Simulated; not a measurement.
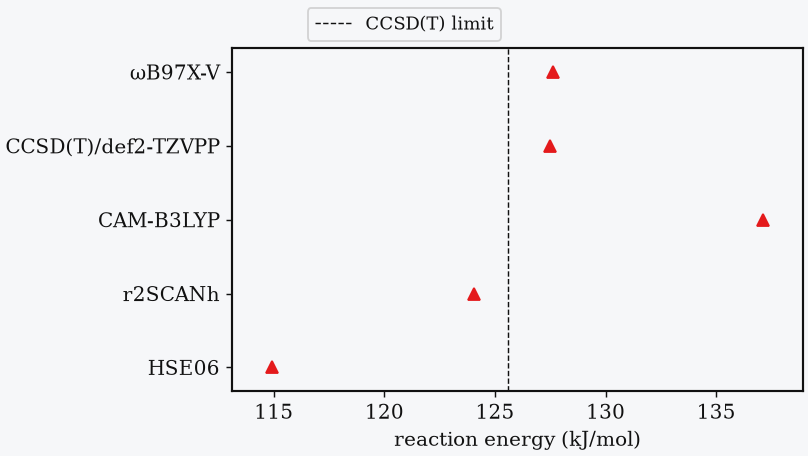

Electronic reaction energy of AlSiH₄OF (O[SiH](F)[AlH2]) + BH₃O (BO) → AlBSiH₅OF (OB[SiH](F)[AlH2]) + H₂O (O) (SMILES in brackets) at several levels (functionals in def2-TZVPP unless a basis is named), isolated molecules at PBE0-D4 triple-zeta geometries, minima by their frequencies, no zero-point or thermal terms. The line is frozen-core CCSD(T) at the basis limit (MP2 extrapolated from triple and quadruple zeta, plus CCSD(T) less MP2 in a smaller set). No dispersion term is added to CAM-B3LYP, r2SCANh and HSE06. The distance of CCSD(T)/def2-TZVPP to the limit includes basis error.

**Which level comes closest to the line (CCSD(T) limit), and which misses most?**

Closest r2SCANh (124.1 kJ/mol), against 125.6 kJ/mol; farthest CAM-B3LYP (137.1 kJ/mol).

**Give the values.**

```csv
level,kJ/mol,less CCSD(T) limit
ωB97X-V,127.6,2.0
CCSD(T)/def2-TZVPP,127.5,1.9
CAM-B3LYP,137.1,11.6
r2SCANh,124.1,−1.5
HSE06,114.9,−10.7
CCSD(T) limit,125.6,0.0
```

Note: one conformer of each flexible molecule.
